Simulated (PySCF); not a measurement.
## Electronic structure of C$_{2}$H$_{9}$NSi (SMILES [H][Si]([H])(C)NC) in real space

Input file:

```
{"job": {"kind": "uv", "xc": "wB97X-D", "basis": "def2-SVPD", "ip": true, "nstates": 10}, "charge": 0, "multiplicity": 1}
Si     0.560708     0.585552     0.235737
H      0.793699     0.512842     1.713804
H      1.925787     0.660039    -0.397740
C     -0.384764     2.131666    -0.240546
H      0.172144     3.026076     0.079898
H     -1.379025     2.155760     0.230150
H     -0.514947     2.198004    -1.332392
N     -0.372261    -0.805666    -0.210129
C     -0.034201    -2.158175     0.159164
H     -0.909652    -0.740637    -1.068075
H      0.680964    -2.654675    -0.526820
H      0.424849    -2.167029     1.160979
H     -0.932670    -2.795859     0.218160
```

Run with:

```sh
OMP_NUM_THREADS=1 python probes_run.py task.json out
```

Geometry: PBE0-D3(BJ)/def2-SVP.

The calculation used PySCF 2.14.0, wB97X-D/def2-SVPD, SCF density, gas phase.

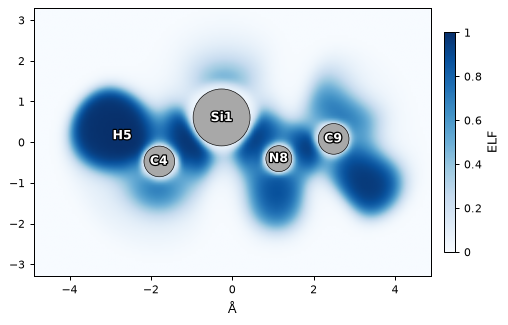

Figure 1. ELF on the plane of atoms C4, Si1 and N8. Grey discs cover the atomic cores.

### Interpret the plot.

- Atoms in the plane: Si, C, H and N.
- C–N (1.44 Å): the ELF peaks at about 0.95 between the atoms; a shared electron pair.
- Si–N (1.73 Å): the ELF peaks at about 0.90 between the atoms, as expected for a polar covalent bond.
- C–Si (1.87 Å): the ELF peaks at about 0.95 between the atoms; localised, covalent bonding.
- C–H (1.10 Å): the ELF climbs to about 1 towards the hydrogen, as it does in any bond to H; a covalent bond by its length.

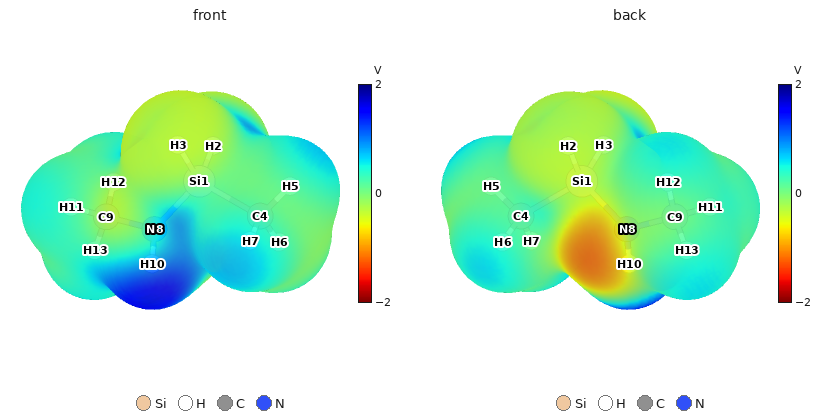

Figure 2. The molecular electrostatic potential painted on the density surface at 0.002 e/bohr³, seen from the front and from behind; the colour scale runs from red (negative) to blue (positive).

### Where is the surface potential most negative and most positive?

The most negative region (about −1.1 V) lies over N8, the most positive (about +1.6 V) over H10. N8 is a likely acceptor of a hydrogen bond.

Timing: the TDDFT wB97X-D/def2-SVPD run behind this (13 atoms in its input) took 36 s on one thread of Arm Neoverse V1, with a peak memory of 0.75 GiB. The host was shared, so the time is rough.
